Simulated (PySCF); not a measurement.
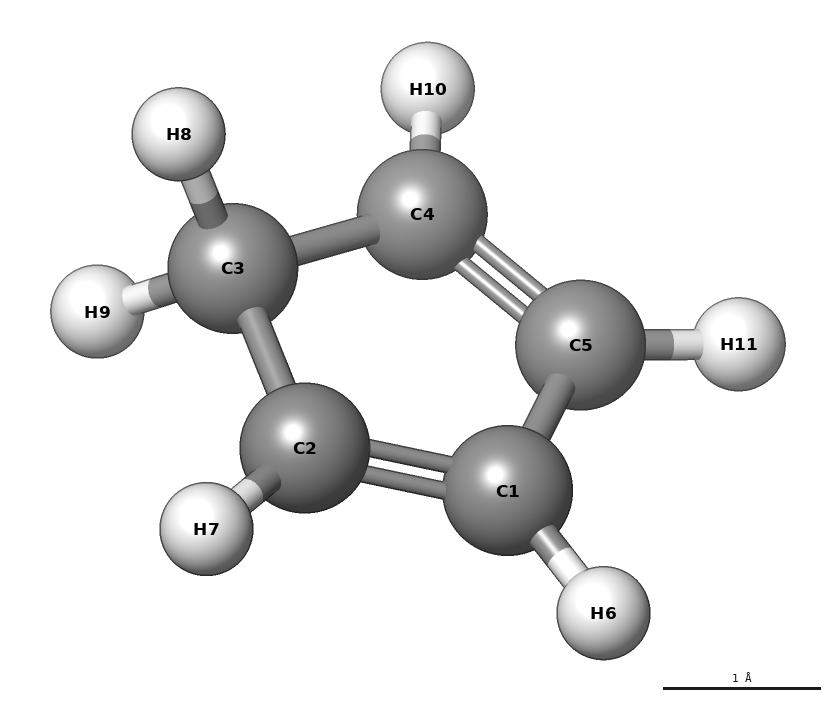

The atoms are numbered. The geometry was computed by an optimisation with PBE0-D3(BJ)/def2-SVP. No frequency run is at hand to confirm it as a minimum.

What are the angles C2–C3–C4, C2–C3–H8, C1–C2–C3, C3–C2–H7, C1–C2–H7, C2–C1–C5, C5–C1–H6, C2–C1–H6?

```
   angle  degrees
C2–C3–C4    103.6
C2–C3–H8    112.0
C1–C2–C3    109.0
C3–C2–H7    124.3
C1–C2–H7    126.7
C2–C1–C5    109.2
C5–C1–H6    124.7
C2–C1–H6    126.1
```

The PBE0-D3(BJ)/def2-SVP geometry optimisation behind this (11 atoms in its input) took 8.4 s of wall time on one thread (processor not recorded).
